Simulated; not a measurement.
Run report: Ti, geometry relaxation (part 1 of 2)

System: Ti (P6₃/mmc, 2 atoms in the cell).
Method: DFT, PBEsol, PAW with the program's default frozen-core files, scalar-relativistic, no spin polarisation.

Its volume is 0.65 times that of the source entry. It belongs to a series of runs on one base structure; here: shape and atoms relaxed at 0.65 of the volume. Figures and captions count atoms from 1; the log counts them from 0 in places.

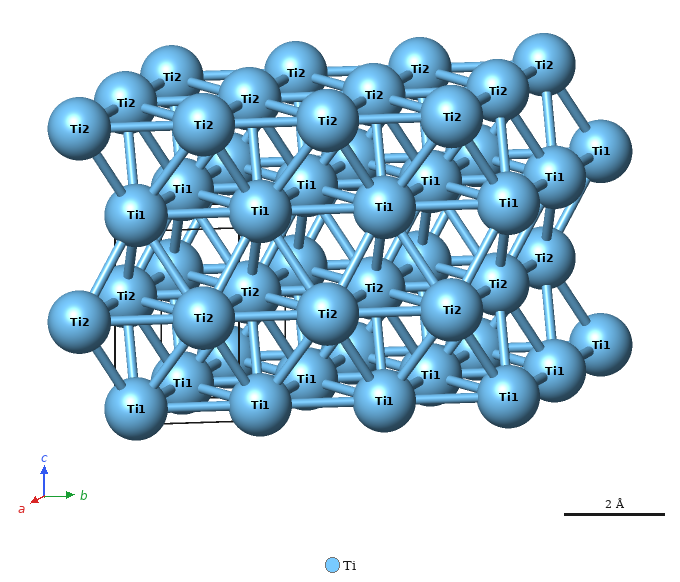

*The starting structure (ball-and-stick view of the cell of the calculation, repeated 3 × 4 × 2, seen slightly off an axis; atoms are numbered from 1 in the order of the input). An atom can appear more than once, as a periodic image.*

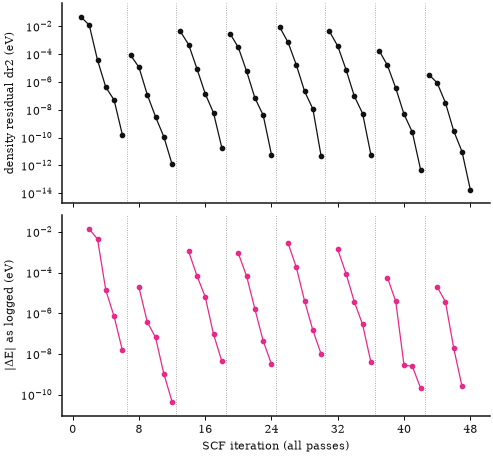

*Convergence of the self-consistent field: density residual dr2 and size of the energy change against the SCF iteration. The dotted lines part the SCF passes of the relaxation: geometry steps, rejected trials and re-solves on a re-selected basis.*

The 8 passes take 6 iterations each, 48 in all.

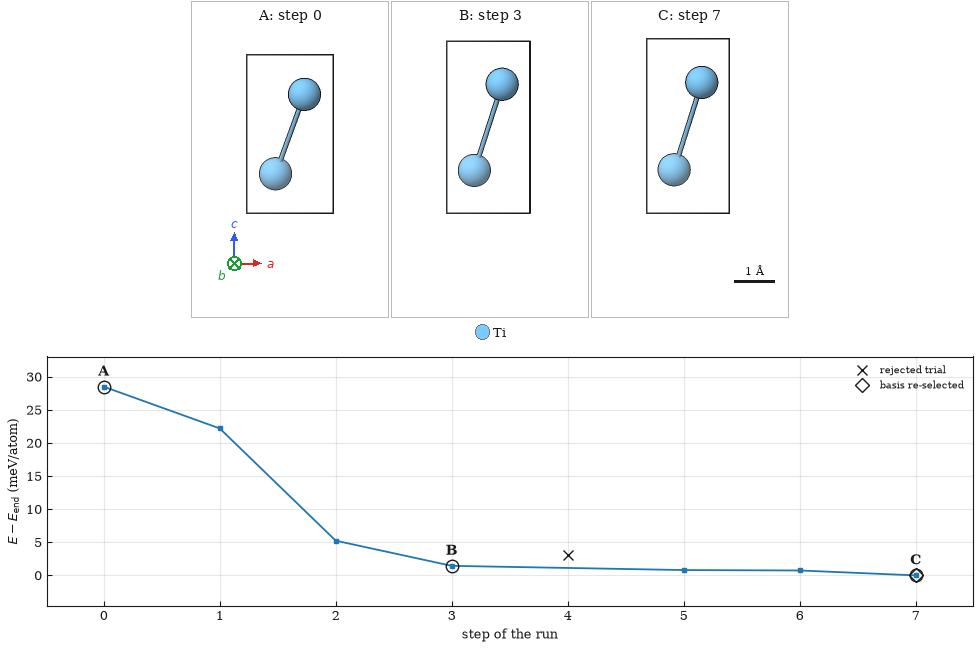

*Frames of the relaxation (ball-and-stick view of the cell of the calculation, along the b axis) above the curves, on which the letters mark them (the first geometry is step 0 here and step 1 in the log).*

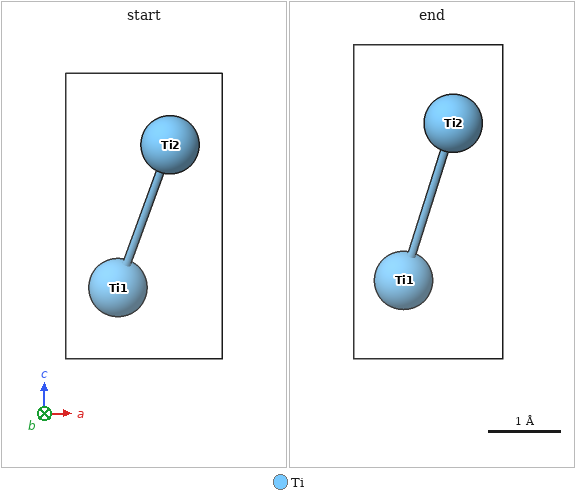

*Before (left) and after (right) the relaxation, at one scale (ball-and-stick view of the cell of the calculation, along the b axis).*

The energy falls by 27.8 meV per atom in 6 geometry steps. All forces vanish by symmetry, so only the cell relaxes. Pressure: 102.26 GPa at the start and 95.20 GPa at the end. The line search rejected the trial step at point 4 (counted from 0) and went back. No atom moves by more than 0.005 Å relative to the cell. The drawn cell changes at constant volume: a = b 2.513 → 2.396 Å (−4.7 %), c 3.976 → 4.375 Å (+10.0 %). Among the contacts that change: Ti1–Ti2 2.461 → 2.588 Å, Ti1–Ti1 2.513 → 2.396 Å. The space group stays P6_3/mmc (No. 194). A last SCF at the same geometry on a re-selected plane-wave basis shifts the energy by −0.7 meV per atom. (Atoms are counted from 1 in the order of the input.)

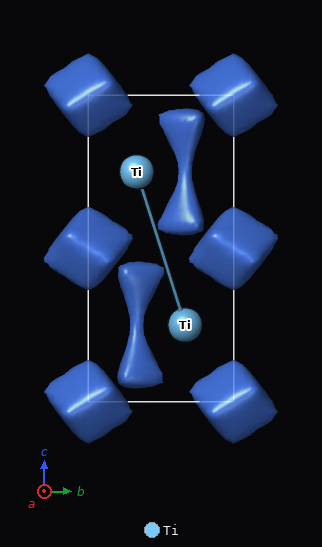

*Isosurface of the ELF at 0.4 (blue), seen along the a axis. Only the valence region is drawn (cores and ρ < 0.01 e/Å³ removed). Sticks mark near contacts. The outline is the cell set on symmetry axes.*

Along the contacts the grid gives the following. Ti–Ti (2.40 Å): the ELF is about 0.15 at the midpoint; no localised pair between them. Ti–Ti (2.59 Å): the ELF is about 0.20 at the midpoint; no localised pair between them. Core electrons are frozen (PAW), so the fields are smoothed inside the atomic spheres.

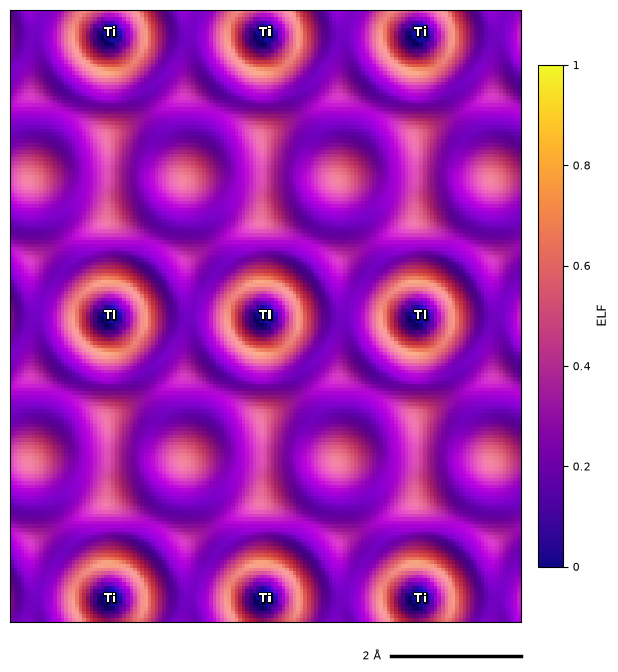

*ELF on the (100) plane of the conventional cell.*

The section cuts through Ti sites. Ti–Ti (2.40 Å): the ELF is about 0.15 at the midpoint (no shared electron pair). The strong features right at Ti lie inside the PAW spheres (semicore, d or f shells) and say nothing about bonding.

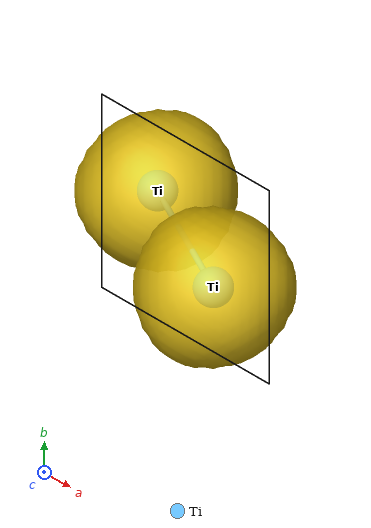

*Isosurface of the valence electron density at 0.5 e/Å³ (yellow), seen along the c axis. Sticks mark near contacts. The outline is the cell set on symmetry axes.*

At this value the density breaks into separate islands; it holds about 80 % of the electrons treated as valence (semicore included). It is pinched off along the Ti–Ti (2.40 Å) and Ti–Ti (2.59 Å) contacts. On the grid the lowest density along these lines, outside the cores, is 0.38 e/Å³ (Ti–Ti, 2.40 Å) and 0.31 e/Å³ (Ti–Ti, 2.59 Å).

The input that produced these results follows, with the program's output.

Input
```yaml
crystal:
  lattice:
    - [2.51340409, 0.0, 0.0]
    - [-1.256702045, 2.1766717919, 0.0]
    - [0.0, 0.0, 3.9764843925]
  atoms:
    - { symbol: Ti, position: [0.3333333333, 0.6666666667, 0.25] }
    - { symbol: Ti, position: [0.6666666667, 0.3333333333, 0.75] }
kpoints:
  mp_grid: { grid: [17, 17, 9] }
scf:
  occupations: { method: fermi_dirac, width: 0.08 }
hamiltonian:
  xc: pbesol
  pseudopotentials: { kind: paw }
output:
  forces: true
  stress: true
  write_density: true
  write_potential: true
  elf: true
  volumetric_format: npy
relax:
  f_tol: 0.005
  max_steps: 30
  cell: { stress_tol: 0.27, fix: [volume] }
```

Launch command:
```bash
dft run input.yaml --threads 1 --pin off --max-ram 2048MiB --backend cpu --events-out ev --progress --plain --runs-dir out
```

Output
```
Engine: dft, aarch64-unknown-linux-gnu
Pseudopotentials: kind: paw
Pseudopotential: Ti, paw, valence charge 12, recommended cutoff 420 eV (normal), Ti.paw
Functional definition: PBEsol
  exchange = pbesol_x
  correlation = pbesol_c
Crystal: 2 atoms, lattice volume = 21.755 Å³
Basis set: ecut = 420 eV, 415 PW (Γ), exchange–correlation on 36×36×54 points (8 copies of the dense FFT grid, shifted against one another)
Bands: 16, of which v1, the nominal top of the filled ones, is band 12 counted from 1 (11 counted from 0)
Symmetry: 24 space group operations
Space group: P63/mmc (ITA 194), of the structure as read, at distance tolerance 2.8e-5 Å
k-points: 165 of 2601
Non-local potential: Ti, projectors of the file, l = 0: 3, l = 1: 2, l = 2: 3, l = 3: 1
PAW form: soft (Blöchl's): semilocal exchange-correlation on the pseudo side does not see the compensation charge
PAW frozen core: Ti, regenerated for the run's functional, and the local potential with it (the file was generated under x = pbe(κ = 0.804, μ = 0.2195149727645171), c = pbe(β = 0.06672455060314922))
PAW one-centre angular grid: Ti, 590 points (default); XC on 64 Gauss nodes
Initial density: superposition of atomic densities (neutral atoms: chi_scale 0, normalization atom), corrected by the library's trained network
Initial wavefunctions: pseudopotential atomic-orbital guess
Functional: x = pbesol(κ = 0.804, μ = 0.12345679012345678), c = pbesol(β = 0.046)
SCF iter   1: F=—  HF=-4945.051328 eV  |F-HF|=—  |Δ(HF+E_count)|=         —  Δρ=1.66e-2  dr2=4.79e-2  ethr=1.77e-3  ⟨swp⟩=4.3  Hψ=11614  notcnv=0
preconditioner: auto → none  [metal: Δε(μ)=0.010 eV  Ē_g=22.021 eV  σ=0.080 eV  W_gap=0.03  n_scr=2 (ndim 8)  ℏωp=35.6 eV  f_vac=0.000  D(μ)=1.72/eV (n_scr^D=22)  sad-step TF]
SCF iter   2: F=—  HF=-4945.037741 eV  |F-HF|=—  |Δ(HF+E_count)|=   1.36e-2  Δρ=8.42e-3  dr2=1.24e-2  ethr=1.99e-4  ⟨swp⟩=2.1  Hψ=4577  notcnv=0
SCF iter   3: F=—  HF=-4945.033356 eV  |F-HF|=—  |Δ(HF+E_count)|=   4.39e-3  Δρ=5.76e-4  dr2=3.70e-5  ethr=5.17e-5  ⟨swp⟩=3.0  Hψ=5187  notcnv=0
SCF iter   4: F=—  HF=-4945.033369 eV  |F-HF|=—  |Δ(HF+E_count)|=   1.34e-5  Δρ=5.32e-5  dr2=4.22e-7  ethr=1.54e-7  ⟨swp⟩=2.3  Hψ=3838  notcnv=0
iter 5 did not close the SCF: its close was put off for the readings that it lacked (scf_convergence_deferred on its scf_iter line)
SCF iter   5: F=-4945.033370 eV  HF=-4945.033370 eV  |F-HF|=2.99e-8  |Δ(HF+E_count)|=   7.04e-7  Δρ=2.01e-5  dr2=5.09e-8  ethr=1.76e-9  ⟨swp⟩=2.2  Hψ=4689  notcnv=0
SCF iter   6: F=-4945.033370 eV  HF=-4945.033370 eV  |F-HF|=3.73e-11  |Δ(HF+E_count)|=   1.53e-8  Δρ=1.40e-6  dr2=1.58e-10  ethr=2.12e-10  ⟨swp⟩=4.4  Hψ=13206  notcnv=0
SCF 1 converged in 6 iterations: F = -4945.033370 eV  dr2 = 1.58e-10
  greatest PAW one-centre occupation: 0.999 electrons in one spin orbital (limit 2), on the Ti atom at site 1 (counted from 0), in its partial waves of l = 0
relax step   1: F+E_penalty+E_count = -4945.03336963 eV  Δ(F+E_penalty+E_count) = +0.000e0 eV  max|allowed force component| = 3.701e-16 eV/Å  Δτ_max = 0.0000 Å  P = +102.257 GPa  Ω = 21.755 Å³  fix = [volume]  reactions: volume +102.257 GPa  (6 SCF iters, accepted)
Basis set: ecut = 420 eV, 403 PW (Γ), exchange–correlation on 36×36×54 points (8 copies of the dense FFT grid, shifted against one another)
Initial density: handed on by an earlier stage of this run
Initial wavefunctions: those handed on with the density
iter 1 solved again at ethr=3.61e-7 eV; its pass at ethr=3.10e-3 eV (dr2=8.66e-5 eV) is discarded
SCF iter   1: F=—  HF=-4945.045995 eV  |F-HF|=—  |Δ(HF+E_count)|=         —  Δρ=8.54e-4  dr2=8.40e-5  ethr=3.61e-7  ⟨swp⟩=1.9  Hψ=19063  notcnv=0
preconditioner: auto → none  [metal: Δε(μ)=0.006 eV  Ē_g=22.060 eV  σ=0.080 eV  W_gap=0.02  n_scr=2 (ndim 8)  ℏωp=35.6 eV  f_vac=0.000  D(μ)=1.74/eV (n_scr^D=22)]
SCF iter   2: F=—  HF=-4945.045976 eV  |F-HF|=—  |Δ(HF+E_count)|=   1.88e-5  Δρ=3.72e-4  dr2=1.15e-5  ethr=3.50e-7  ⟨swp⟩=1.2  Hψ=2790  notcnv=0
iter 3 did not close the SCF: its close was put off for the readings that it lacked (scf_convergence_deferred on its scf_iter line)
SCF iter   3: F=-4945.045976 eV  HF=-4945.045976 eV  |F-HF|=5.32e-8  |Δ(HF+E_count)|=   3.78e-7  Δρ=4.76e-5  dr2=1.26e-7  ethr=4.80e-8  ⟨swp⟩=1.8  Hψ=3111  notcnv=0
iter 4 did not close the SCF: its close was put off for the readings that it lacked (scf_convergence_deferred on its scf_iter line)
SCF iter   4: F=-4945.045976 eV  HF=-4945.045976 eV  |F-HF|=2.99e-10  |Δ(HF+E_count)|=   6.58e-8  Δρ=6.88e-6  dr2=3.19e-9  ethr=5.25e-10  ⟨swp⟩=2.3  Hψ=3744  notcnv=0
iter 5 did not close the SCF: its close was put off for the readings that it lacked (scf_convergence_deferred on its scf_iter line)
SCF iter   5: F=-4945.045976 eV  HF=-4945.045976 eV  |F-HF|=2.09e-11  |Δ(HF+E_count)|=   1.09e-9  Δρ=1.30e-6  dr2=1.17e-10  ethr=1.33e-11  ⟨swp⟩=2.3  Hψ=4552  notcnv=0
SCF iter   6: F=-4945.045976 eV  HF=-4945.045976 eV  |F-HF|=9.09e-13  |Δ(HF+E_count)|=  4.55e-11  Δρ=1.40e-7  dr2=1.22e-12  ethr=1.00e-12  ⟨swp⟩=3.3  Hψ=11490  notcnv=0
SCF 2 converged in 6 iterations: F = -4945.045976 eV  dr2 = 1.22e-12
relax step   2: F+E_penalty+E_count = -4945.04597601 eV  Δ(F+E_penalty+E_count) = -1.261e-2 eV  max|allowed force component| = 2.961e-16 eV/Å  Δτ_max = 0.0000 Å  P = +101.701 GPa  Ω = 21.755 Å³  energy of the carried Pulay correction = +5.669e-7 eV  fix = [volume]  reactions: volume +101.701 GPa  (6 SCF iters, dr2 threshold 2.00e-7 eV, accepted)
Basis set: ecut = 420 eV, 405 PW (Γ), exchange–correlation on 36×36×54 points (8 copies of the dense FFT grid, shifted against one another)
iter 1 solved again at ethr=1.77e-5 eV; its pass at ethr=3.10e-3 eV (dr2=4.24e-3 eV) is discarded
SCF iter   1: F=—  HF=-4945.081046 eV  |F-HF|=—  |Δ(HF+E_count)|=         —  Δρ=5.33e-3  dr2=4.31e-3  ethr=1.77e-5  ⟨swp⟩=1.3  Hψ=18825  notcnv=0
preconditioner: auto → none  [metal: Δε(μ)=0.000 eV  Ē_g=22.054 eV  σ=0.080 eV  W_gap=0.00  n_scr=2 (ndim 8)  ℏωp=35.6 eV  f_vac=0.000  D(μ)=1.56/eV (n_scr^D=22)]
SCF iter   2: F=—  HF=-4945.079969 eV  |F-HF|=—  |Δ(HF+E_count)|=   1.08e-3  Δρ=2.16e-3  dr2=4.88e-4  ethr=1.77e-5  ⟨swp⟩=2.2  Hψ=3217  notcnv=0
SCF iter   3: F=—  HF=-4945.079899 eV  |F-HF|=—  |Δ(HF+E_count)|=   7.02e-5  Δρ=3.54e-4  dr2=9.13e-6  ethr=2.03e-6  ⟨swp⟩=1.5  Hψ=2944  notcnv=0
SCF iter   4: F=—  HF=-4945.079892 eV  |F-HF|=—  |Δ(HF+E_count)|=   6.35e-6  Δρ=5.05e-5  dr2=1.44e-7  ethr=3.81e-8  ⟨swp⟩=2.2  Hψ=3540  notcnv=0
iter 5 did not close the SCF: its close was put off for the readings that it lacked (scf_convergence_deferred on its scf_iter line)
SCF iter   5: F=-4945.079893 eV  HF=-4945.079893 eV  |F-HF|=4.17e-9  |Δ(HF+E_count)|=   9.52e-8  Δρ=1.01e-5  dr2=6.08e-9  ethr=5.99e-10  ⟨swp⟩=2.5  Hψ=4695  notcnv=0
SCF iter   6: F=-4945.079893 eV  HF=-4945.079893 eV  |F-HF|=4.55e-12  |Δ(HF+E_count)|=   4.51e-9  Δρ=5.53e-7  dr2=1.94e-11  ethr=2.53e-11  ⟨swp⟩=4.0  Hψ=13683  notcnv=0
SCF 3 converged in 6 iterations: F = -4945.079893 eV  dr2 = 1.94e-11
relax step   3: F+E_penalty+E_count = -4945.07989256 eV  Δ(F+E_penalty+E_count) = -3.392e-2 eV  max|allowed force component| = 1.480e-16 eV/Å  Δτ_max = 0.0000 Å  P = +98.186 GPa  Ω = 21.755 Å³  energy of the carried Pulay correction = +3.249e-6 eV  fix = [volume]  reactions: volume +98.186 GPa  (6 SCF iters, dr2 threshold 2.00e-7 eV, accepted)
Basis set: ecut = 420 eV, 393 PW (Γ), exchange–correlation on 36×36×54 points (8 copies of the dense FFT grid, shifted against one another)
iter 1 solved again at ethr=1.24e-5 eV; its pass at ethr=3.10e-3 eV (dr2=2.98e-3 eV) is discarded
SCF iter   1: F=—  HF=-4945.088434 eV  |F-HF|=—  |Δ(HF+E_count)|=         —  Δρ=4.10e-3  dr2=3.01e-3  ethr=1.24e-5  ⟨swp⟩=1.2  Hψ=19490  notcnv=0
preconditioner: auto → none  [metal: Δε(μ)=0.033 eV  Ē_g=22.054 eV  σ=0.080 eV  W_gap=0.10  n_scr=2 (ndim 8)  ℏωp=35.6 eV  f_vac=0.000  D(μ)=1.35/eV (n_scr^D=22)]
SCF iter   2: F=—  HF=-4945.087564 eV  |F-HF|=—  |Δ(HF+E_count)|=   8.70e-4  Δρ=1.57e-3  dr2=3.04e-4  ethr=1.24e-5  ⟨swp⟩=2.2  Hψ=3286  notcnv=0
SCF iter   3: F=—  HF=-4945.087498 eV  |F-HF|=—  |Δ(HF+E_count)|=   6.63e-5  Δρ=2.77e-4  dr2=5.86e-6  ethr=1.27e-6  ⟨swp⟩=1.8  Hψ=3150  notcnv=0
SCF iter   4: F=—  HF=-4945.087496 eV  |F-HF|=—  |Δ(HF+E_count)|=   1.59e-6  Δρ=3.51e-5  dr2=7.10e-8  ethr=2.44e-8  ⟨swp⟩=2.4  Hψ=3885  notcnv=0
iter 5 did not close the SCF: its close was put off for the readings that it lacked (scf_convergence_deferred on its scf_iter line)
SCF iter   5: F=-4945.087496 eV  HF=-4945.087496 eV  |F-HF|=2.93e-9  |Δ(HF+E_count)|=   4.40e-8  Δρ=8.25e-6  dr2=4.07e-9  ethr=2.96e-10  ⟨swp⟩=2.6  Hψ=4757  notcnv=0
SCF iter   6: F=-4945.087496 eV  HF=-4945.087496 eV  |F-HF|=9.09e-13  |Δ(HF+E_count)|=   3.17e-9  Δρ=3.17e-7  dr2=5.90e-12  ethr=1.69e-11  ⟨swp⟩=4.0  Hψ=13864  notcnv=0
SCF 4 converged in 6 iterations: F = -4945.087496 eV  dr2 = 5.90e-12
```

Cost: the run behind this (2 atoms in its input) took 33 s of wall time on one thread of Arm Neoverse V1, with a peak memory of 0.35 GiB. The host was shared, so the time is rough. The program was a development build.
